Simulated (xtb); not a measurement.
**Frequency calculation, with input and output: HO2**

HO2 (hydroperoxy), multiplicity 2, computed with GFN2-xTB (xtb 6.7.1 later snapshot).

The geometry was optimised with GFN2-xTB.

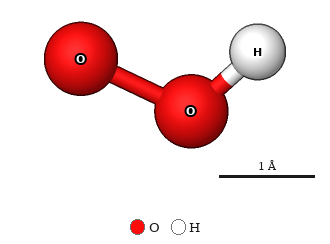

The structure as given in the input (ball-and-stick view, seen at a tilt).

Input file (mol.xyz):
```
3

O     -0.366652     0.947644    -0.094260
O     -0.239993    -0.346306    -0.168521
H      0.606646    -0.601337     0.262781
```

File xcontrol:
```
$symmetry
   desy=0.3
$end
```

Command:
```bash
xtb mol.xyz --uhf 1 --hess --gfn 2 --input xcontrol > run.log
```

Log:
```
* xtb version 6.7.1
   ID    Z sym.   atoms
    1    8 O      1, 2
    2    1 H      3

           -------------------------------------------------
          |                Calculation Setup                |
           -------------------------------------------------

          program call               : xtb mol.xyz --uhf 1 --hess --gfn 2 --input xcontrol
          coordinate file            : mol.xyz
          omp threads                :                     1

           -------------------------------------------------
          |                 G F N 2 - x T B                 |
           -------------------------------------------------

      * Hamiltonian:
        H0-scaling (s, p, d)           1.850000    2.230000    2.230000
        zeta-weighting                 0.500000
      * Dispersion:
        s8                             2.700000
        a1                             0.520000
        a2                             5.000000
        s9                             5.000000
      * Repulsion:
        kExp                           1.500000    1.000000
        rExp                           1.000000
      * Coulomb:
        alpha                          2.000000
        third order                    shell-resolved
        anisotropic                    true
        a3                             3.000000
        a5                             4.000000
        cn-shift                       1.200000
        cn-exp                         4.000000
        max-rad                        5.000000

          ...................................................
          :                      SETUP                      :
          :.................................................:
          :  # basis functions                   9          :
          :  # atomic orbitals                   9          :
          :  # shells                            5          :
          :  # electrons                        13          :
          :  max. iterations                   250          :
          :  Hamiltonian                  GFN2-xTB          :
          :  restarted?                      false          :
          :  GBSA solvation                  false          :
          :  PC potential                    false          :
          :  electronic temp.          300.0000000     K    :
          :  accuracy                    1.0000000          :
          :  -> integral cutoff          0.2500000E+02      :
          :  -> integral neglect         0.1000000E-07      :
          :  -> SCF convergence          0.1000000E-05 Eh   :
          :  -> wf. convergence          0.1000000E-03 e    :
          :  Broyden damping             0.4000000          :
          :  net charge                          0          :
          :  unpaired electrons                  1          :
          ...................................................

 iter      E             dE          RMSdq      gap      omega  full diag
   1     -8.4650118 -0.846501E+01  0.527E+00   10.67       0.0  T
   2     -8.4756678 -0.106560E-01  0.326E+00   10.51       1.0  T
   3     -8.4760315 -0.363691E-03  0.133E+00   10.53       1.0  T
   4     -8.4761594 -0.127979E-03  0.153E-01   10.52       1.0  T
   5     -8.4761713 -0.118217E-04  0.529E-02   10.53       1.1  T
   6     -8.4761733 -0.209314E-05  0.339E-02   10.54       1.7  T
   7     -8.4761748 -0.145207E-05  0.638E-03   10.54       9.0  T
   8     -8.4761748 -0.715033E-08  0.294E-03   10.54      19.7  T
   9     -8.4761748 -0.109935E-07  0.334E-04   10.54     173.1  T
  10     -8.4761748 -0.736708E-10  0.437E-05   10.54    1321.4  T

   *** convergence criteria satisfied after 10 iterations ***

         #    Occupation            Energy/Eh            Energy/eV
      -------------------------------------------------------------
         1        2.0000           -0.7786508             -21.1882
         2        2.0000           -0.7190261             -19.5657
         3        2.0000           -0.6553289             -17.8324
         4        2.0000           -0.6047642             -16.4565
         5        2.0000           -0.6041461             -16.4397
         6        2.0000           -0.4617861             -12.5658
         7        1.0000           -0.4278892             -11.6435 (HOMO)
         8                         -0.0407122              -1.1078 (LUMO)
         9                          0.0802735               2.1844
      -------------------------------------------------------------
                  HL-Gap            0.3871770 Eh           10.5356 eV
             Fermi-level           -0.3395692 Eh           -9.2401 eV

 SCC (total)                   0 d,  0 h,  0 min,  0.001 sec
 SCC setup                      ...        0 min,  0.000 sec (  4.915%)
 Dispersion                     ...        0 min,  0.000 sec (  1.651%)
 classical contributions        ...        0 min,  0.000 sec (  0.408%)
 integral evaluation            ...        0 min,  0.000 sec (  7.903%)
 iterations                     ...        0 min,  0.001 sec ( 64.892%)
 molecular gradient             ...        0 min,  0.000 sec ( 11.216%)
 printout                       ...        0 min,  0.000 sec (  8.034%)

         :::::::::::::::::::::::::::::::::::::::::::::::::::::
         ::                     SUMMARY                     ::
         :::::::::::::::::::::::::::::::::::::::::::::::::::::
         :: total energy              -8.459628268403 Eh    ::
         :: gradient norm              0.000014108996 Eh/a0 ::
         :: HOMO-LUMO gap             10.535622562755 eV    ::
         ::.................................................::
         :: SCC energy                -8.476174819926 Eh    ::
         :: -> isotropic ES            0.018328362310 Eh    ::
         :: -> anisotropic ES          0.001076962782 Eh    ::
         :: -> anisotropic XC         -0.008697000055 Eh    ::
         :: -> dispersion             -0.000316932523 Eh    ::
         :: repulsion energy           0.016546551523 Eh    ::
         :: add. restraining           0.000000000000 Eh    ::
         :: total charge              -0.000000000000 e     ::
         :::::::::::::::::::::::::::::::::::::::::::::::::::::

           -------------------------------------------------
          |                Numerical Hessian                |
           -------------------------------------------------
step length          :   0.00500
SCC accuracy         :   0.30000
Hessian scale factor :   1.00000
frozen atoms in %    :   0.00000    0
RMS gradient         :   0.00001
estimated CPU  time      0.00 min

writing file <hessian>, containing the non-mass-weighted Hessian matrix in atomic units (Eₕ/Bohr²).

 projected vibrational frequencies (cm⁻¹)
eigval :       -0.00    -0.00    -0.00     0.00     0.00     0.00
eigval :     1280.69  1326.13  3220.69
           -------------------------------------------------
          |                Property Printout                |
           -------------------------------------------------

    * Orbital Energies and Occupations

         #    Occupation            Energy/Eh            Energy/eV
      -------------------------------------------------------------
         1        2.0000           -0.7786511             -21.1882
         2        2.0000           -0.7190263             -19.5657
         3        2.0000           -0.6553291             -17.8324
         4        2.0000           -0.6047645             -16.4565
         5        2.0000           -0.6041462             -16.4397
         6        2.0000           -0.4617860             -12.5658
         7        1.0000           -0.4278892             -11.6435 (HOMO)
         8                         -0.0407123              -1.1078 (LUMO)
         9                          0.0802734               2.1843
      -------------------------------------------------------------
Molecule has the following symmetry elements: (sigma)
It seems to be the Cs point group
                  HL-Gap            0.3871770 Eh           10.5356 eV
             Fermi-level           -0.3395692 Eh           -9.2401 eV

     #   Z          covCN         q      C6AA      α(0)
     1   8          0.972    -0.216    18.283     5.735
     2   8          1.775    -0.121    16.127     5.423
     3   1          0.802     0.337     0.620     1.237

 Mol. C6AA /au·bohr⁶  :         82.176475
 Mol. C8AA /au·bohr⁸  :       1594.941107
 Mol. α(0) /au        :         12.394762

Wiberg/Mayer (AO) data.
largest (>0.10) Wiberg bond orders for each atom

 ---------------------------------------------------------------------------
     #   Z sym  total        # sym  WBO       # sym  WBO       # sym  WBO
 ---------------------------------------------------------------------------
     1   8      1.463 --     2      1.443
     2   8      2.311 --     1      1.443     3      0.867
     3   1      0.886 --     2      0.867
 ---------------------------------------------------------------------------

Topologies differ in total number of bonds
Writing topology from bond orders to xtbtopo.mol

molecular dipole:
                 x           y           z       tot (Debye)
 q only:        0.591      -0.690       0.244
   full:        0.791      -0.799       0.341       2.987
molecular quadrupole (traceless):
                xx          xy          yy          xz          yz          zz
 q only:        0.437      -0.311      -0.498       0.222      -0.220       0.061
  q+dip:        1.192      -0.276      -1.930       0.270      -0.433       0.737
   full:        0.794      -0.369      -1.489      -0.019      -0.448       0.695

           -------------------------------------------------
          |               Frequency Printout                |
           -------------------------------------------------
 projected vibrational frequencies (cm⁻¹)
eigval :       -0.00    -0.00    -0.00     0.00     0.00     0.00
eigval :     1280.69  1326.13  3220.69
 reduced masses (amu)
    1:      2.00    2:     13.67    3:     13.38    4:     11.53    5:     15.38    6:      1.50
    7:      4.34    8:      1.39    9:      1.07
 IR intensities (km·mol⁻¹)
    1:     83.11    2:      3.66    3:      4.60    4:      1.70    5:      5.46    6:    136.36
    7:     37.92    8:     47.02    9:     27.69
 Raman intensities (Ä⁴*amu⁻¹)
    1:      0.00    2:      0.00    3:      0.00    4:      0.00    5:      0.00    6:      0.00
    7:      0.00    8:      0.00    9:      0.00
 output can be read by thermo (or use thermo option).
 writing <g98.out> molden fake output.
 recommended (thermochemical) frequency scaling factor: 1.0
           -------------------------------------------------
          |             Thermodynamic Functions             |
           -------------------------------------------------

cs  symmetry found (for desy threshold:  0.30E+00) used in thermo

          ...................................................
          :                      SETUP                      :
          :.................................................:
          :  # frequencies                           3      :
          :  # imaginary freq.                       0      :
          :  linear?                             false      :
          :  only rotor calc.                    false      :
          :  symmetry                               cs      :
          :  rotational number                       1      :
          :  scaling factor                  1.0000000      :
          :  rotor cutoff                   50.0000000 cm⁻¹ :
          :  imag. cutoff                  -20.0000000 cm⁻¹ :
          :.................................................:

    mode    ω/cm⁻¹     T·S(HO)/kcal·mol⁻¹    T·S(FR)/kcal·mol⁻¹   T·S(vib)
   ------------------------------------------------------------------------
   ------------------------------------------------------------------------

   temp. (K)  partition function   enthalpy   heat capacity  entropy
                                   cal/mol     cal/K/mol   cal/K/mol   J/K/mol
 298.15  VIB   1.00                   13.911      0.294      0.054
         ROT  0.102E+04              888.727      2.981     16.740
         INT  0.102E+04              902.638      3.274     16.794
         TR   0.580E+25             1481.212      4.968     36.414
         TOT                        2383.8506     8.2424    53.2077   222.6209

       T/K    H(0)-H(T)+PV         H(T)/Eh          T*S/Eh         G(T)/Eh
   ------------------------------------------------------------------------
    298.15    0.379891E-02    0.170750E-01    0.252807E-01   -0.820572E-02
   ------------------------------------------------------------------------

         :::::::::::::::::::::::::::::::::::::::::::::::::::::
         ::                  THERMODYNAMIC                  ::
         :::::::::::::::::::::::::::::::::::::::::::::::::::::
         :: total free energy          -8.467833989531 Eh   ::
         ::.................................................::
         :: total energy               -8.459628268405 Eh   ::
         :: zero point energy           0.013276049227 Eh   ::
         :: G(RRHO) w/o ZPVE           -0.021481770352 Eh   ::
         :: G(RRHO) contrib.           -0.008205721125 Eh   ::
         :::::::::::::::::::::::::::::::::::::::::::::::::::::

           -------------------------------------------------
          | TOTAL ENERGY               -8.459628268405 Eh   |
          | TOTAL ENTHALPY             -8.442553311440 Eh   |
          | TOTAL FREE ENERGY          -8.467833989531 Eh   |
          | GRADIENT NORM               0.000014046300 Eh/α |
          | HOMO-LUMO GAP              10.535621309944 eV   |
           -------------------------------------------------

------------------------------------------------------------------------
------------------------------------------------------------------------
 total:
 *  cpu-time:     0 d,  0 h,  0 min,  0.016 sec
 * ratio c/w:     1.000 speedup
 SCF:
 *  cpu-time:     0 d,  0 h,  0 min,  0.001 sec
 * ratio c/w:     0.999 speedup
 analytical hessian:
 *  cpu-time:     0 d,  0 h,  0 min,  0.008 sec
 * ratio c/w:     1.000 speedup
```

File vibspectrum:
```
$vibrational spectrum
#  mode     symmetry     wave number   IR intensity    selection rules
#                         cm**(-1)      (km*mol⁻¹)        IR
     1                      -0.00         0.00000          -
     2                      -0.00         0.00000          -
     3                      -0.00         0.00000          -
     4                       0.00         0.00000          -
     5                       0.00         0.00000          -
     6                       0.00         0.00000          -
     7        a           1280.69        37.92022         YES
     8        a           1326.13        47.02295         YES
     9        a           3220.69        27.69315         YES
$end
```

Standard error:
```
normal termination of xtb
```

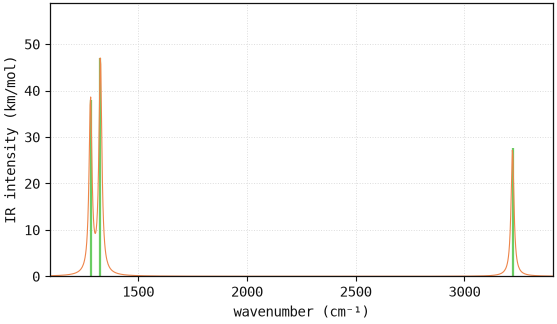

Harmonic infrared spectrum, unscaled: sticks (degenerate modes added up, dark ones marked on the axis) with a Lorentzian envelope of 16 cm⁻¹ full width, scaled to the tallest stick. 3 modes from 1281 to 3221 cm⁻¹, none imaginary. The strongest line is at 1326 cm⁻¹ (47 km/mol). All modes, in cm⁻¹ (km/mol): 1281 (38), 1326 (47), 3221 (28).

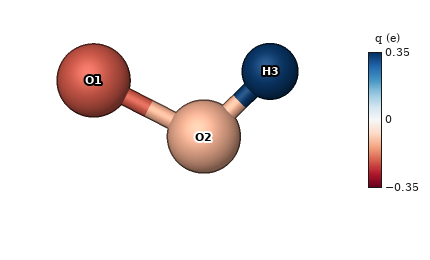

Mulliken charges, as the colour of each atom (ball-and-stick view, seen on its broad side; atoms are numbered from 1 in the order of the input). By element: O −0.22 to −0.12 and H +0.34 e.

Results in brief:

| quantity | value |
| --- | --- |
| outcome | converged |
| electrons treated | 13 |
| total energy | −8.459628 hartree |
| dispersion energy | −0.000317 hartree |
| basis functions | 9 |
| zero-point energy | 0.013276 hartree |
| dipole moment | 2.99 D |
| wavenumbers, lowest and highest | 1281 and 3221 cm⁻¹ |
| hardware | 1 thread of Arm Neoverse V1, 24 GiB of memory available, shared host |
| peak memory | 0.073 GiB |

Remarks:

The record of the run, not the program, notes: no spin polarisation: high-spin states lie too high.
